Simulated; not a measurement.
# AlN (triplet): trial inputs and their diagnosis

2 inputs are run for AlN (triplet) as typed; the log has to tell whether the result can be used and what must change.

The runs use an electronic-structure code, Gaussian basis; the settings change from run to run.

9 further runs of the same task are left out: 1 for a known fault of the program, 1 that didn't finish, 7 set aside as unsound or not needed.

## (1) The geometry

The geometry is a PBE0/def2-TZVP stationary point (not a proven minimum) of the parent state, kept for this charge and spin.

2 atoms, charge 0, spin multiplicity 3.

Atoms are counted from 1 here; the program's logs count them from 0.

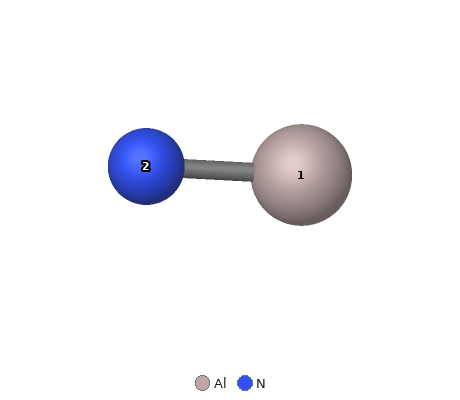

The geometry (aluminium light grey, nitrogen blue); atoms are numbered from 1 in the order of the file.

## (2) Input 1

File in.yaml:

```yaml
crystal:
  periodic: [false, false, false]
  atoms:
    - {symbol: Al, position_ang: [0.000000, 0.000000, 0.000000]}
    - {symbol: N, position_ang: [0.000000, 0.000000, 1.668087]}
basis:
  gaussian: {orbitals: "6-31G*"}
magnetization: {spin_polarized: false, initial_magnetization: 2}
correlation: {method: sc_nevpt2, electrons: outside_noble_gas}
output: {forces: true}
```

Started as:

```
$ dft run in.yaml --threads 1 --pin off --events-out ev --progress --plain --max-ram 2393MiB
```

Output:

```text
Error: this correlation method needs an active space: name one as the reference
```

It took 0.03 s on 1 thread of Arm Neoverse V1, shared host.

Diagnosis: The run was refused. This method needs an active space and has none. To mend it, add an active_space block.

## (3) Input 2

File in.yaml:

```yaml
crystal:
  periodic: [false, false, false]
  atoms:
    - {symbol: Al, position_ang: [0.000000, 0.000000, 0.000000]}
    - {symbol: N, position_ang: [0.000000, 0.000000, 1.668087]}
basis:
  gaussian: {orbitals: "6-31G*"}
magnetization: {spin_polarized: false, initial_magnetization: 2}
hamiltonian: {xc: pbe0}
correlation: {active_space: {window: {electrons: 4, orbitals: 4}}}
accuracy: high
scf: {lower_state_search: off}
```

The command is unchanged.

Output:

```text
Error: invalid value for `correlation.active_space`: it starts from restricted Hartree–Fock orbitals; set hamiltonian.xc: hf without magnetization.spin_polarized
```

It took 0.03 s on 1 thread of Arm Neoverse V1, shared host.

Diagnosis: The run was refused. An active space is asked on a functional's orbitals. Fix: start from Hartree-Fock.

## (4) How the runs ended

```
input               level    ended                                                cause    time
    1  'sc_nevpt2'/6-31G*  refused       this method needs an active space and has none  0.03 s
    2  CASSCF(4,4)/6-31G*  refused  an active space is asked on a functional's orbitals  0.03 s
```

2 refused.
